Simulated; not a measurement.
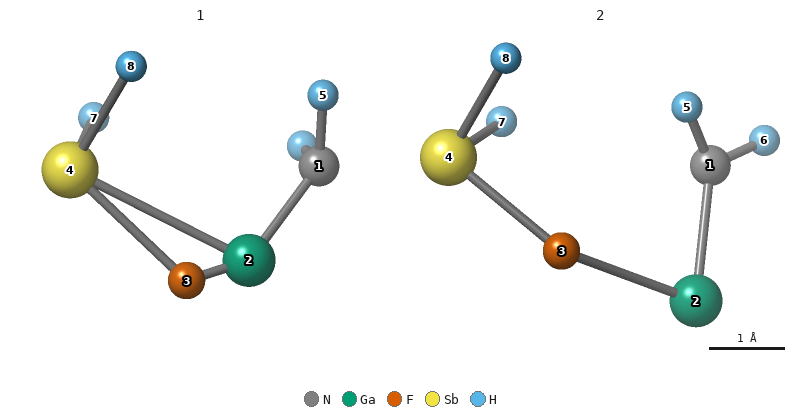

Two geometries of GaSbNH₄F, drawn at one scale. One is the start of a relaxation, the other its converged end. A ball-and-stick model, seen at a tilt.

Computed with an electronic-structure code, RKS r2SCAN-D4/def2-SVP. (no spin polarisation; force threshold 0.015 eV/Å; at most 40 steps)

Q: Which geometry has the lower energy?

A: Structure 2 is the relaxed one. The run was meant to prepare an end point of a later path (torsion) calculation, from a guessed geometry; whether the relaxed structure still is that end point isn't judged here. The largest move after the best rigid fit is that of Ga2, 0.95 Å. Largest moves by element: Ga 0.95 Å, H 0.84 Å, F 0.63 Å, Sb 0.36 Å, N 0.34 Å. Some distances before and after: Ga2–F3 0.931 → 2.230 Å, Ga2–Sb4 2.694 → 3.906 Å, N1–Ga2 1.689 → 1.883 Å, F3–Sb4 2.163 → 2.010 Å. Bond angles that change, for instance: N1–Ga2–F3 146.5° → 85.3°, Ga2–F3–Sb4 115.2° → 134.2°, F3–Sb4–H7 102.5° → 92.1°. Among other motions, groups turn about F3–Sb4 by about 45°, Ga2–F3 by about 40°. After 21 geometry steps the energy has fallen by 6348.1 kJ/mol. The largest force component goes from 310 to 0.0058 eV/Å.

Timing: the r2SCAN-D4/def2-SVP relaxation behind this (8 atoms in its input) took 56 s of wall time on 2 threads of Intel Xeon Platinum 8488C (Sapphire Rapids), with a peak memory of 0.2 GiB. Launch command: `dft run input.yaml --threads 2 --pin off --max-ram 3072MiB --backend cpu --events-out ev --progress --plain --runs-dir out`. The host was shared, and the program was a development build.
